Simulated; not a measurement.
# GdBr3 (C2/m): the equilibrium volume, part 3 of 3

At what volume is GdBr3 (C2/m) free of pressure? The start comes from a prototype table, not from a measured structure.

DFT PBEsol, scalar-relativistic, plane waves, PAW. Earlier steps stand in the parts before.

### 4 Relaxing cell and atoms once more, on the mesh of the new cell

Contents of input.yaml:

```yaml
crystal:
  lattice:
    - [3.6093452247, -6.2406327806, 0.0126571617]
    - [3.6093452247, 6.2406327806, 0.0126571617]
    - [-2.3250870904, 0.0, 6.6611357319]
  atoms:
    - { symbol: Gd, position: [0.8334473423, 0.1665526577, 0.0], spin: 7.59 }
    - { symbol: Gd, position: [0.1665526577, 0.8334473423, 0.0], spin: 7.59 }
    - { symbol: Br, position: [0.210927176, 0.210927176, 0.2432791345] }
    - { symbol: Br, position: [0.789072824, 0.789072824, 0.7567208655] }
    - { symbol: Br, position: [0.9397925742, 0.5767008656, 0.2402054195] }
    - { symbol: Br, position: [0.4232991344, 0.0602074258, 0.7597945805] }
    - { symbol: Br, position: [0.0602074258, 0.4232991344, 0.7597945805] }
    - { symbol: Br, position: [0.5767008656, 0.9397925742, 0.2402054195] }
basis:
  ecutwfc: 420
kpoints:
  mp_grid: { grid: [4, 4, 4] }
hamiltonian:
  xc: pbesol
scf:
  occupations: { method: gaussian, width: 0.02 }
  lower_state_search: "off"
output:
  forces: true
  stress: true
  eigenvalues: true
  populations: true
  hubbard: { sites: [{ species: Gd, l: f }] }
  write_density: true
  write_potential: true
  elf: true
  volumetric_format: npy
magnetization:
  spin_polarized: true
relax:
  adjacent_minimum: "off"
  f_tol: 0.005
  max_steps: 80
  cell: { stress_tol: 0.05 }
```

The run is started by

```
$ dft run input.yaml --threads 8 --pin off --max-ram 14336MiB --backend cpu --events-out ev --progress --plain --runs-dir out
```

Log:

```text
Warning: RAYON_NUM_THREADS=8 ignored (pool sized by the plan → 8); use --threads N
Gd: projections on atomic orbitals take those of the free atom [Kr 4d10] 4f7 5s2 5p6 5d1 6s2, of charge +0.00 (hamiltonian.pseudopotentials.projection_atoms); the dataset's partial waves leave at most 2.5e-4 of an orbital's norm unspanned inside its sphere
Engine: dft, aarch64-unknown-linux-gnu
Pseudopotentials: kind: paw
Pseudopotential: Gd, paw, valence charge 18, recommended cutoff 420 eV (normal), Gd.paw
Pseudopotential: Br, paw, valence charge 7, recommended cutoff 420 eV (normal), Br.paw
Functional definition: PBEsol
  exchange = pbesol_x
  correlation = pbesol_c
Crystal: 8 atoms, lattice volume = 300.446 Å³
Basis set: ecut = 420 eV, 5861 PW (Γ), exchange–correlation on 100×100×96 points (8 copies of the dense FFT grid, shifted against one another)
Bands: 56, of which v1, the nominal top of the filled ones, is band 39 counted from 1 (38 counted from 0)
Symmetry: 4 space group operations
Space group: C2/m (ITA 12), of the structure as read, at distance tolerance 6.7e-5 Å
Magnetic group: BNS 12.58 (UNI 65), of the structure as read, at distance tolerance 6.7e-5 Å
k-points: 24 of 64
Non-local potential: Gd, projectors of the file, l = 0: 3, l = 1: 2, l = 2: 2, l = 3: 3
Non-local potential: Br, projectors of the file, l = 0: 2, l = 1: 2, l = 2: 2
PAW form: soft (Blöchl's): semilocal exchange-correlation on the pseudo side does not see the compensation charge
PAW frozen core: Gd, regenerated for the run's functional, and the local potential with it (the file was generated under x = pbe(κ = 0.804, μ = 0.2195149727645171), c = pbe(β = 0.06672455060314922))
PAW frozen core: Br, regenerated for the run's functional, and the local potential with it (the file was generated under x = pbe(κ = 0.804, μ = 0.2195149727645171), c = pbe(β = 0.06672455060314922))
PAW one-centre angular grid: Gd, 590 points (default); XC on 64 Gauss nodes
PAW one-centre angular grid: Br, 110 points (default); XC on 64 Gauss nodes
Initial density: superposition of atomic densities (chi_scale 0.1, normalization cell, long waves kept (reshape's long-wave potential 0.07 eV rms))
Starting moments: Σ|m| = 15.18 μB on 2 of 8 sites
Initial wavefunctions: pseudopotential atomic-orbital guess
Functional: x = pbesol(κ = 0.804, μ = 0.12345679012345678), c = pbesol(β = 0.046)
SCF iter   1: F=—  HF=-34941.505648 eV  |F-HF|=—  |Δ(HF+E_count)|=         —  Δρ=4.07e-1 (↑1.29e-1 ↓4.07e-1)  dr2=1.23e3  dr2_m=6.25e1  M=1.701 μB ∫|m|=1.969 μB  β_m=0.02  ethr=3.10e-3  ⟨swp⟩=8.8  Hψ=11945  notcnv=0
Mixer restart at iter 1: flushing history
preconditioner: auto → Kerker (q_TF=auto, 2.179 Å⁻¹)  [metal: Δε(μ)=0.010 eV  Ē_g=7.905 eV  σ=0.020 eV  W_gap=0.27  n_scr=58 (ndim 8)  ℏωp=16.9 eV  f_vac=0.111  D(μ)=9.47/eV (n_scr^D=72)]
spin=Collinear: Kerker preconditioning applied to the charge; magnetization (m = ρ↑ − ρ↓) channel mixes plain (no charge-response kernel on spin).
SCF iter   2: F=—  HF=-34910.841156 eV  |F-HF|=—  |Δ(HF+E_count)|=    3.07e1  Δρ=3.76e-1 (↑1.20e-1 ↓3.76e-1)  dr2=1.06e3  dr2_m=5.38e1  M=1.821 μB ∫|m|=1.983 μB  β_m=0.03  ethr=3.10e-3  ⟨swp⟩=3.0  Hψ=5839  notcnv=0  defer=192
Mixer restart at iter 2: flushing history
SCF iter   3: F=—  HF=-34890.421223 eV  |F-HF|=—  |Δ(HF+E_count)|=    2.04e1  Δρ=1.03e-1 (↑1.03e-1 ↓7.44e-2)  dr2=6.14e1  dr2_m=1.80e1  M=13.673 μB ∫|m|=13.677 μB  β_m=0.25  ethr=3.10e-3  ⟨swp⟩=4.4  Hψ=6436  notcnv=0  defer=288
Mixer restart at iter 3: flushing history
SCF iter   4: F=—  HF=-34889.951423 eV  |F-HF|=—  |Δ(HF+E_count)|=   4.70e-1  Δρ=1.20e-1 (↑7.44e-2 ↓1.20e-1)  dr2=9.37e0  dr2_m=2.55e1  M=14.000 μB ∫|m|=14.694 μB  β_m=0.40  ethr=3.10e-3  ⟨swp⟩=3.8  Hψ=6514  notcnv=0  defer=194
Mixer restart at iter 4: flushing history
SCF iter   5: F=—  HF=-34887.685441 eV  |F-HF|=—  |Δ(HF+E_count)|=    2.27e0  Δρ=7.68e-2 (↑4.60e-2 ↓7.68e-2)  dr2=7.50e0  dr2_m=1.01e1  M=14.000 μB ∫|m|=14.338 μB  β_m=0.77  ethr=3.10e-3  ⟨swp⟩=2.5  Hψ=5723  notcnv=0  defer=194
Mixer restart at iter 5: flushing history
[... 5 lines left out ...]
spin-set hold released at iteration 9 (site moments contracting): the magnetisation degrees of freedom join the quasi-Newton model from the next iteration; the mixer history was flushed
[... 7 lines left out ...]
SCF iter  17: F=—  HF=-34889.790332 eV  |F-HF|=—  |Δ(HF+E_count)|=   1.72e-5  Δρ=8.14e-6 (↑7.95e-6 ↓8.14e-6)  dr2=3.00e-6  dr2_m=3.45e-9  M=14.000 μB ∫|m|=14.049 μB  β_m=0.99  ethr=1.92e-8  ⟨swp⟩=2.0  Hψ=3281  notcnv=0  defer=209
SCF iter  18: F=—  HF=-34889.790336 eV  |F-HF|=—  |Δ(HF+E_count)|=   3.62e-6  Δρ=4.73e-6 (↑1.90e-6 ↓4.73e-6)  dr2=2.08e-7  dr2_m=1.16e-8  M=14.000 μB ∫|m|=14.049 μB  β_m=1.00  ethr=3.85e-9  ⟨swp⟩=2.0  Hψ=3344  notcnv=0  defer=209
SCF iter  19: F=-34889.790336 eV  HF=-34889.790336 eV  |F-HF|=5.59e-9  |Δ(HF+E_count)|=   1.44e-7  Δρ=8.94e-7 (↑8.94e-7 ↓8.68e-7)  dr2=2.15e-8  dr2_m=2.69e-11  M=14.000 μB ∫|m|=14.049 μB  ethr=1.28e-10  ⟨swp⟩=20.0  Hψ=21947  notcnv=0
SCF 1 converged in 19 iterations: F = -34889.790336 eV  dr2 = 2.15e-8
relax step   1: F+E_penalty+E_count = -34889.79033581 eV  Δ(F+E_penalty+E_count) = +0.000e0 eV  max|allowed force component| = 2.143e-3 eV/Å  Δτ_max = 0.0000 Å  P = -0.003 GPa  Ω = 300.446 Å³  (19 SCF iters, dr2 threshold 1.00e-7 eV, accepted)
Initial density: handed on by an earlier stage of this run
Starting moments: Σ|m| = 15.18 μB on 2 of 8 sites; this step starts from the density that it was given
Initial wavefunctions: pseudopotential atomic-orbital guess (no wavefunctions were taken with the density)
iter 1 solved again at ethr=3.59e-7 eV; its pass at ethr=3.10e-3 eV (dr2=2.80e-4 eV) is discarded
SCF iter   1: F=—  HF=-34889.790430 eV  |F-HF|=—  |Δ(HF+E_count)|=         —  Δρ=1.45e-6 (↑1.45e-6 ↓9.99e-7)  dr2=2.90e-8  dr2_m=3.72e-10  M=14.000 μB ∫|m|=14.049 μB  β_m=0.30  ethr=3.59e-7  ⟨swp⟩=4.0  Hψ=20414  notcnv=0
eigensolver tolerance schedule: the retry pair's looser diagonalisation over-reported the residual by 9647.34 of it (diagonalisation noise at an unbounded share of the residual, at the tolerance the schedule requests for it); recorded, not acted on — ethr = c·dr2/N_el stays at c = 1.0e-1
preconditioner: auto → Resta (q_TF=auto, 2.179 Å⁻¹)  ε∞=4.5  [insulator: Δε(μ)=2.221 eV  Ē_g=9.409 eV  σ=0.020 eV  W_gap=1.00  n_scr=58 (ndim 8)  ℏωp=17.7 eV  f_vac=0.153  D(μ)=0.00/eV (n_scr^D=0)  ε∞_Penn≈4.5]
spin=Collinear: Resta preconditioning applied to the charge; magnetization (m = ρ↑ − ρ↓) channel mixes plain (no charge-response kernel on spin).
SCF iter   2: F=—  HF=-34889.790336 eV  |F-HF|=—  |Δ(HF+E_count)|=   9.40e-5  Δρ=7.69e-7 (↑7.69e-7 ↓7.58e-7)  dr2=1.20e-8  dr2_m=3.92e-11  M=14.000 μB ∫|m|=14.049 μB  β_m=0.32  ethr=3.72e-11  ⟨swp⟩=3.9  Hψ=6977  notcnv=0
SCF iter   3: F=—  HF=-34889.790336 eV  |F-HF|=—  |Δ(HF+E_count)|=   4.63e-9  Δρ=5.30e-7 (↑5.30e-7 ↓5.15e-7)  dr2=7.34e-9  dr2_m=1.47e-11  M=14.000 μB ∫|m|=14.049 μB  β_m=0.66  ethr=1.53e-11  ⟨swp⟩=1.4  Hψ=3174  notcnv=0
SCF iter   4: F=—  HF=-34889.790336 eV  |F-HF|=—  |Δ(HF+E_count)|=   1.03e-8  Δρ=2.51e-7 (↑2.51e-7 ↓1.33e-7)  dr2=5.31e-10  dr2_m=3.19e-11  M=14.000 μB ∫|m|=14.049 μB  β_m=0.68  ethr=9.41e-12  ⟨swp⟩=2.0  Hψ=3903  notcnv=0
SCF iter   5: F=—  HF=-34889.790336 eV  |F-HF|=—  |Δ(HF+E_count)|=  4.15e-10  Δρ=1.19e-7 (↑1.19e-7 ↓8.26e-8)  dr2=1.38e-10  dr2_m=5.23e-12  M=14.000 μB ∫|m|=14.049 μB  β_m=0.84  ethr=1.00e-12  ⟨swp⟩=2.1  Hψ=3649  notcnv=0
SCF iter   6: F=-34889.790336 eV  HF=-34889.790336 eV  |F-HF|=2.18e-11  |Δ(HF+E_count)|=  2.69e-10  Δρ=3.44e-8 (↑3.44e-8 ↓2.44e-8)  dr2=1.19e-11  dr2_m=3.93e-13  M=14.000 μB ∫|m|=14.049 μB  ethr=1.00e-12  ⟨swp⟩=6.6  Hψ=11712  notcnv=0
SCF 2 converged in 6 iterations: F = -34889.790336 eV  dr2 = 1.19e-11
relax step   2: F+E_penalty+E_count = -34889.79033582 eV  Δ(F+E_penalty+E_count) = -1.401e-8 eV  max|allowed force component| = 2.154e-3 eV/Å  Δτ_max = 0.0000 Å  P = -0.003 GPa  Ω = 300.446 Å³  stress off target by 8.64e-3 GPa  SCF on the basis re-selected at this cell (its energy is not comparable with the rows above)  (6 SCF iters)
basis re-selected at this cell: Δ(F+E_penalty+E_count) = -1.401e-8 eV, ΔP = -0.000 GPa vs the last step (what re-selecting the basis moved, of the pressure what is left beyond the Pulay correction that the steps carried, after the strain that the cell walked since its last selection, with what the two solves' SCF thresholds leave and, on support functions, any second-order correction that the steps lacked; it is no measure of the basis error at this ecutwfc). This SCF's stress stands 8.64e-3 GPa from its target on what of the cell is left free (relax.cell.stress_tol is 5.00e-2 GPa) and its largest allowed force component is 2.15e-3 eV/Å (relax.f_tol is 5.00e-3 eV/Å): within both
SCF converged after 6 iterations
Magnetization: 14.0000 μB (46.0000 up, 32.0000 down)
Absolute magnetization: 14.0492 μB (∫|ρ↑−ρ↓|, with the PAW one-centre terms)
Spin contamination: 0.0186 ħ² per cell (⟨S²⟩ above its minimum at these occupations)
Per-site moments (μB) at R_I (Å): [(6.896511490384275, 1.1579780560378088), (6.896511490384275, 1.1579780560378088), (0.0009227441598776845, 1.1579838384583856), (0.0009227441598784924, 1.157983838458385), (0.0010499865016739148, 1.1579780560378088), (0.001049986501674229, 1.1579780560378092), (0.0010499865016738387, 1.1579780560378092), (0.001049986501674393, 1.1579780560378088)]
Free energy (F): -34889.790336 eV
Harris-Foulkes:  -34889.790336 eV  (|F-HF|=2.18e-11)
Internal energy: -34889.790336 eV  (E = F + TS)
E sigma→0 (E₀):  -34889.790336 eV
Fermi energy:    3.043099 eV
--- Per-component energies (eV) ---
  E_band       = -495.342575
  E_kinetic    = 1604.303375
  E_local      = -8668.688324  (includes V_loc(G=0)·N_el)
  E_nonlocal   = 1011.330666
  E_hartree    = 3484.345205
  E_xc         = -2031.982997
  E_vxc        = -1126.854183  (∫ρ·V_xc dr)
  E_paw        = -25912.970049  (= ΣΔE_a)
  E_vpaw       = -284.124395  (= ΣTr[D̂ρ^β])
  E_aug_tail   = -0.000001  (compensation charges beyond the density's cutoff)
  E_ewald      = -4378.004175
  E_core_change = 1.875964  (= ΣΔE_core)
  E_smearing   = -0.000000  (= −TS)
  E_closure    = 0.000000  (closes the sum)
  Σ components = -34889.790336   (vs F -34889.790336, Δ=0.00e0)
--- Forces (eV/Å), atoms counted from 1 ---
  atom   1  Gd     0.00000000     0.00215429    -0.00000000
  atom   2  Gd    -0.00000000    -0.00215429     0.00000000
  atom   3  Br     0.00036031     0.00000000    -0.00125912
  atom   4  Br    -0.00036031    -0.00000000     0.00125912
  atom   5  Br    -0.00059569     0.00041367    -0.00013142
  atom   6  Br     0.00059569     0.00041367     0.00013142
  atom   7  Br     0.00059569    -0.00041367     0.00013142
  atom   8  Br    -0.00059569    -0.00041367    -0.00013142
  max |Σ_I F_I| component: 2.17e-19 eV/Å
--- Stress (GPa, compression-positive) ---
        0.002234       0.000000      -0.004561
        0.000000      -0.004381       0.000000
       -0.004561       0.000000      -0.006724
  P = ⅓ Tr σ = -0.0030 GPa (-0.030 kbar)
--- Band table (eV; the first three rows and the last of 48) ---
  k-point 0 ↑: bands = ["-41.4967", "-41.4912", "-19.0226", "-19.0223", "-18.9977", "-18.9309", "-18.9085", "-18.9080", "-11.3841", "-10.9847", "-10.9842", "-10.8889", "-10.8788", "-10.8454", "-1.0785", "-1.0511", "-1.0502", "-1.0240", "-1.0065", "-1.0042", "-1.0001", "-0.9886", "-0.9862", "-0.9818", "-0.9789", "-0.9788", "-0.9650", "-0.9639", "-0.6540", "-0.6393", "0.0260", "0.0897", "0.1291", "0.1611", "0.2065", "0.2420", "0.6037", "0.7499", "0.8376", "0.8707", "1.4345", "1.5296", "1.5892", "1.8141", "1.8238", "1.9327", "6.2631", "6.3359", "6.3822", "6.4134", "6.5837", "6.6110", "6.9869", "8.4089", "8.4711", "8.5051"]
  k-point 1 ↑: bands = ["-41.4967", "-41.4912", "-19.0226", "-19.0223", "-18.9980", "-18.9309", "-18.9085", "-18.9080", "-11.3465", "-10.9877", "-10.9826", "-10.8931", "-10.8857", "-10.8759", "-1.0706", "-1.0517", "-1.0514", "-1.0359", "-1.0057", "-1.0045", "-1.0004", "-0.9865", "-0.9865", "-0.9820", "-0.9805", "-0.9787", "-0.9650", "-0.9634", "-0.6542", "-0.4373", "0.0431", "0.0634", "0.1948", "0.2075", "0.2204", "0.2350", "0.4244", "0.6711", "0.9261", "1.0113", "1.3310", "1.5432", "1.5639", "1.6248", "1.7877", "1.7894", "6.1928", "6.3354", "6.3518", "6.4607", "6.5874", "6.5896", "7.5574", "8.4129", "8.4623", "8.6038"]
  k-point 2 ↑: bands = ["-41.4967", "-41.4912", "-19.0226", "-19.0223", "-18.9982", "-18.9309", "-18.9085", "-18.9080", "-11.3002", "-10.9906", "-10.9838", "-10.9379", "-10.8826", "-10.8817", "-1.0602", "-1.0531", "-1.0520", "-1.0482", "-1.0072", "-1.0024", "-1.0000", "-0.9870", "-0.9863", "-0.9821", "-0.9788", "-0.9787", "-0.9649", "-0.9639", "-0.6463", "-0.1512", "0.0119", "0.1146", "0.1634", "0.1717", "0.1918", "0.2388", "0.5945", "0.7468", "0.7939", "0.9241", "1.0714", "1.4319", "1.5796", "1.6217", "1.7470", "1.7603", "6.1219", "6.3317", "6.3871", "6.4178", "6.5477", "6.6448", "8.4700", "8.4787", "8.4985", "8.5539"]
  k-point 23 ↓: bands = ["-38.4638", "-38.4612", "-16.9283", "-16.8697", "-16.8399", "-16.7929", "-16.7703", "-16.7055", "-11.0975", "-11.0764", "-10.9948", "-10.8767", "-10.8648", "-10.7262", "-0.4838", "-0.2863", "-0.1755", "0.0333", "0.1994", "0.2752", "0.3650", "0.4913", "0.6709", "0.8774", "0.9191", "1.1207", "1.1226", "1.2586", "1.3868", "1.4597", "1.5747", "1.6266", "4.1713", "4.1792", "4.1810", "4.1891", "4.1913", "4.1990", "4.2133", "4.2602", "4.2692", "4.2907", "4.2917", "4.3289", "4.3399", "4.3692", "6.5036", "6.5092", "6.7813", "7.1687", "7.5601", "7.8960", "8.3693", "8.7667", "9.0093", "9.1929"]
--- Relaxed structure (1 steps of the walk, 1 accepted, 1 SCFs on fresh bases) ---
  F+E_penalty+E_count = -34889.79033582 eV   max|allowed force component| = 2.154e-3 eV/Å   (the final SCF, on the basis selected at the relaxed cell)
  cell:  # Å, volume = 300.4461 Å³
    - [3.6093452247, -6.2406327806, 0.0126571617]
    - [3.6093452247, 6.2406327806, 0.0126571617]
    - [-2.3250870904, 0.0, 6.6611357319]
  atoms:
    - { symbol: Gd, position: [0.8334473422999998, 0.16655265769999988, 0.0] }
    - { symbol: Gd, position: [0.16655265769999988, 0.8334473422999998, 0.0] }
    - { symbol: Br, position: [0.210927176, 0.210927176, 0.2432791345] }
    - { symbol: Br, position: [0.789072824, 0.789072824, 0.7567208655] }
    - { symbol: Br, position: [0.9397925741999997, 0.5767008655999997, 0.24020541949999996] }
    - { symbol: Br, position: [0.4232991344, 0.06020742580000002, 0.7597945805] }
    - { symbol: Br, position: [0.06020742580000002, 0.4232991344, 0.7597945805] }
    - { symbol: Br, position: [0.5767008655999997, 0.9397925741999997, 0.24020541949999996] }
--- Löwdin populations: 8 sites ---
  site symbol       q [e]    m [muB]
     0     Gd     17.4466     6.9706
     1     Gd     17.4466     6.9706
     2     Br      7.1519     0.0080
     3     Br      7.1519     0.0080
     4     Br      7.1529     0.0082
     5     Br      7.1529     0.0082
     6     Br      7.1529     0.0082
     7     Br      7.1529     0.0082
  spilling = 0.002456 (of n_electrons = 78.000000)
--- Occupation matrices: 2 shells (Löwdin-built; ε = 2.00e-2, provisional) ---
  Gd0 f_4F: site group C2 (2)
  Gd0 f_4F up     Tr n = 6.9978  λ = 0.999 0.999 1.000 1.000 1.000 1.000 1.000  [7× z3 0.14 (T1u 0.43) B(0.57)]
  Gd0 f_4F dn     Tr n = 0.1411  λ = 0.001 0.011 0.011 0.012 0.034 0.034 0.039  [4× y(3x2-y2) 0.25 (T2u 0.75) A(0.50) | 3× z(x2-y2) 0.29 (T1u 1.00) B(0.67)]
  Gd1 f_4F: site group C2 (2)
  Gd1 f_4F up     Tr n = 6.9978  λ = 0.999 0.999 1.000 1.000 1.000 1.000 1.000  [7× z3 0.14 (T1u 0.43) B(0.57)]
  Gd1 f_4F dn     Tr n = 0.1411  λ = 0.001 0.011 0.011 0.012 0.034 0.034 0.039  [4× y(3x2-y2) 0.25 (T2u 0.75) A(0.50) | 3× z(x2-y2) 0.29 (T1u 1.00) B(0.67)]
  Tr n, λ and their labels are of the run-group-symmetrised matrices; stabiliser: 4 of 8 elements of G0×{1,Θ} (closed), max defect 4.6e-15 at τ = 4.2e-3
```

Run time: 26 s. Hardware: 8 threads of Arm Neoverse V1, shared host; peak memory 1.4 GiB.

How the relaxation went:

| step | energy from step 1 (meV/atom) | largest force component (eV/Å) | pressure (GPa) | volume (Å³/atom) |
| --- | --- | --- | --- | --- |
| 1 | 0.0 | 0.002 | 0.00 | 37.556 |
| 2 | 0.0 | 0.002 | 0.00 | 37.556 |

Step 1 is the start. Step 2 repeats the geometry before it on a plane-wave basis chosen anew for the final cell, which leaves the energy as it was. The run keeps the 4 symmetry operations that it found, so it can't reach a distortion that breaks them.

Read off: volume 37.556 Å³/atom, pressure 0.00 GPa, mesh gap 2.22 eV, spin moments in the atoms' spheres Gd 6.90 μB.

### 5 Pressure against volume so far

| step | level | mesh | relaxed | volume (Å³/atom) | pressure (GPa) |
| --- | --- | --- | --- | --- | --- |
| 2 | PBEsol | 4×4×4 | nothing | 36.531 | 2.98 |
| 3 | PBEsol | 4×4×4 | all | 37.556 | 0.00 |
| 4 | PBEsol | 4×4×4 | all | 37.556 | 0.00 |

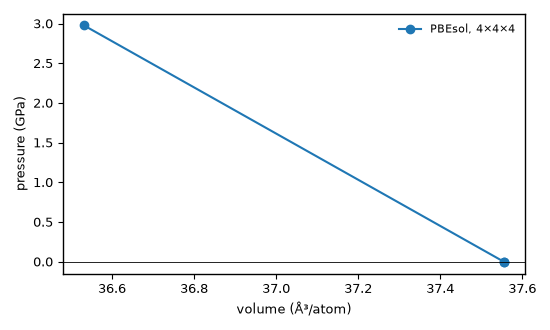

Pressure against volume, run by run.

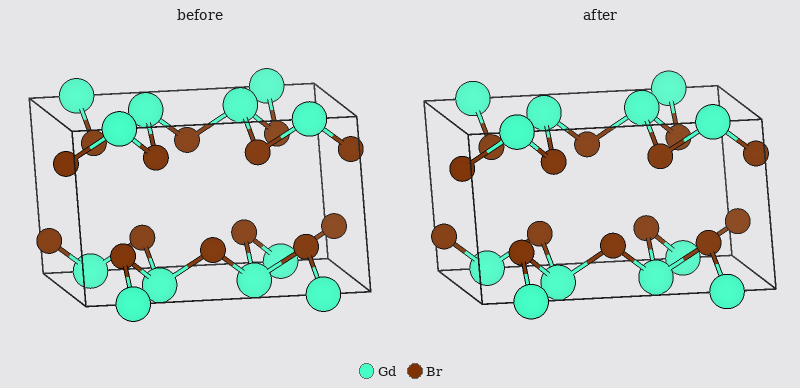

Before and after, drawn at the same scale. Drawn in the start's conventional cell.

The cell before and after:

| cell as typed | before | after | change |
| --- | --- | --- | --- |
| a (Å) | 6.989 | 7.209 | +3.1 % |
| b (Å) | 6.989 | 7.209 | +3.1 % |
| c (Å) | 7.271 | 7.055 | -3.0 % |
| α (°) | 99.01 | 99.40 | +0.39° |
| β (°) | 99.01 | 99.40 | +0.39° |
| γ (°) | 119.95 | 119.91 | -0.04° |
| volume (Å³/atom) | 36.531 | 37.556 | +2.8 % |
| shortest distance (Å) | 2.731 | 2.807 | +2.8 % |
| space group | C2/m | C2/m | same |

### 6 What came out

The summary covers parts 1 to 3. Changes of volume or cell count from the first structure of part 1.

```
               quantity                                                                        value
                 volume                                                               37.556 Å³/atom
               pressure                                                                     0.00 GPa
      conventional cell  a = 7.219 Å, b = 12.481 Å, c = 7.055 Å, α = 90.00°, β = 109.04°, γ = 90.00°
        gap on the mesh                                                                      2.22 eV
spin moments in spheres                                                                   Gd 6.90 μB
```

In words: Over the 3 runs shown the cell moved from 36.53 to 37.56 Å³/atom, a change of +2.8 %, where the pressure is zero within 0.01 GPa. No U or exact exchange acts on the open f shell of Gd, so the gap holds for this level alone and is likely too small. No dispersion term is included, so distances between weakly bound layers or units are the least certain numbers. Spin–orbit coupling is left out, though the cell holds Gd; it splits the 4f levels.
